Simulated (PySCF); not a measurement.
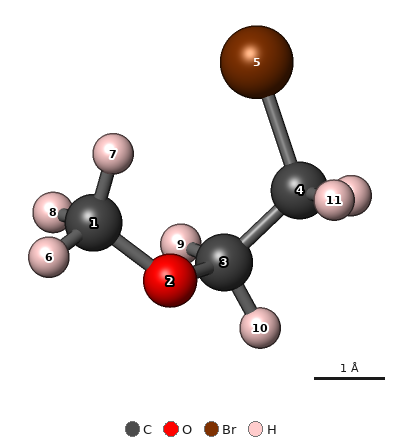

Fig. 1: The structure (ball-and-stick view, seen at a tilt; atoms are numbered from 1 in the order of the input). Bond lengths as drawn: Br–C 1.95 Å, C–C 1.52 Å, C–H 1.10 to 1.11 Å and C–O 1.39 to 1.40 Å.

## Spin–spin coupling calculation, with input and output: C3H7BrO

C3H7BrO, computed with B3LYP/pcSseg-1 H:pcJ-1 indirect spin-spin coupling, non-relativistic, gas phase (PySCF 2.14.0).

The geometry comes from this level: PBE0-D3(BJ)/def2-SVP.

Input:
```
{"job": {"xc": "B3LYP", "basis": {"default": "pcSseg-1", "H": "pcJ-1"}, "nuclei": ["H", "F", "P", "Si", "B"], "kind": "j"}, "charge": 0, "multiplicity": 1}
C     -1.688112     0.250915     0.273123
O     -0.719458    -0.657706     0.715750
C      0.415619    -0.800605    -0.074519
C      1.527837     0.192503     0.198856
Br     1.252938     1.961036    -0.576225
H     -2.609132     0.043616     0.837161
H     -1.397893     1.302313     0.441908
H     -1.901197     0.125032    -0.806598
H      0.165070    -0.799041    -1.154432
H      0.831877    -1.796057     0.163145
H      1.650300     0.343688     1.279013
H      2.473350    -0.166378    -0.227952
```

The first line tells a small driver script what to run in PySCF; the rest is the geometry in Å.

Command:
```bash
OMP_NUM_THREADS=1 python <driver script> task.json out
```

The program's output:
```
coarse grid: 45360 points
cycle   1  E = -2767.5769913407  dE = -8.119e-01  |g| = 9.031e-01  |ddm| = 2.654e+00
cycle   2  E = -2767.4906327133  dE =  8.636e-02  |g| = 9.701e-01  |ddm| = 1.340e+00
cycle   3  E = -2767.6307670547  dE = -1.401e-01  |g| = 2.971e-01  |ddm| = 1.105e+00
cycle   4  E = -2767.6452109860  dE = -1.444e-02  |g| = 4.134e-02  |ddm| = 1.949e-01
cycle   5  E = -2767.6453443342  dE = -1.333e-04  |g| = 1.480e-02  |ddm| = 3.395e-02
cycle   6  E = -2767.6453900518  dE = -4.572e-05  |g| = 3.952e-03  |ddm| = 1.721e-02
cycle   7  E = -2767.6453939957  dE = -3.944e-06  |g| = 1.337e-03  |ddm| = 4.413e-03
final grid: 95512 points
cycle   8  E = -2767.6453799219  dE =  4.209e-07  |g| = 1.891e-03  |ddm| = 2.613e-03
cycle   9  E = -2767.6453787480  dE =  1.174e-06  |g| = 2.836e-03  |ddm| = 3.635e-03
cycle  10  E = -2767.6453808216  dE = -2.074e-06  |g| = 2.446e-04  |ddm| = 2.313e-03
cycle  11  E = -2767.6453808330  dE = -1.140e-08  |g| = 1.688e-05  |ddm| = 2.106e-04
cycle  12  E = -2767.6453808330  dE = -4.002e-11  |g| = 9.188e-06  |ddm| = 2.657e-05
```

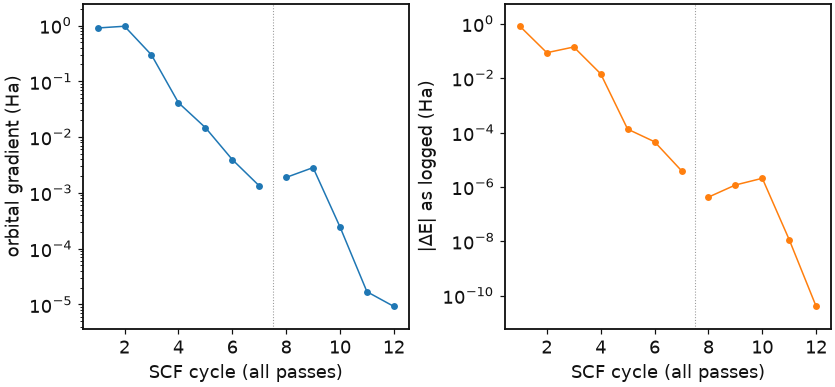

Fig. 2: Convergence of the self-consistent field: orbital gradient and size of the energy change against the SCF cycle. The dotted line marks the change from a coarse to the final integration grid. The first 7 cycles use a coarse grid, the final grid takes over at cycle 8, and the field converges after 12 cycles in all.

```
converged SCF energy = -2767.6453808330

Indirect spin-spin couplings (Hz)
  i      j    bonds     total        FC       PSO       DSO        SD
  5 H    6 H    2    -11.141   -11.193     2.176    -2.124         -
  5 H    7 H    2    -13.118   -13.031     2.145    -2.232         -
  5 H    8 H    4     -0.442    -0.288     1.355    -1.510         -
  5 H    9 H    4     -0.417    -0.204     1.591    -1.805         -
  6 H    7 H    2     -9.792   -10.005     1.956    -1.743         -
  6 H    8 H    4      0.464     0.355     0.450    -0.341         -
  6 H    9 H    4     -0.752    -0.527     1.748    -1.974         -
  6 H   10 H    5      0.179    -0.016    -0.340     0.535         -
  6 H   11 H    5     -0.563    -0.152     1.019    -1.431         -
  7 H    8 H    4      0.757     0.127    -1.719     2.349         -
  7 H    9 H    4     -0.440    -0.294     1.232    -1.378         -
  7 H   10 H    5     -0.217    -0.048     1.066    -1.236         -
  7 H   11 H    5     -0.242    -0.038     0.922    -1.126         -
  8 H    9 H    2    -15.821   -16.036     1.697    -1.483         -
  8 H   10 H    3     12.032    12.151     2.231    -2.351         -
  8 H   11 H    3      1.135     0.740     0.411    -0.017         -
  9 H   10 H    3      1.923     1.627     0.542    -0.246         -
  9 H   11 H    3      4.262     3.791    -0.191     0.662         -
 10 H   11 H    2    -12.541   -13.323     2.117    -1.335         -
```

Results in brief:

```tsv
quantity	value
outcome	converged
total energy	−2767.645381 hartree
HOMO	−7.09 eV
LUMO	−0.11 eV
dipole moment	1.11 D
hardware	1 CPU thread, shared host
wall time	30 s
peak memory	0.86 GiB
```

Spin–orbit coupling is left out, which matters for the heavy atoms.

Hardware used: one thread of Arm Neoverse V1. The machine was shared with other jobs.
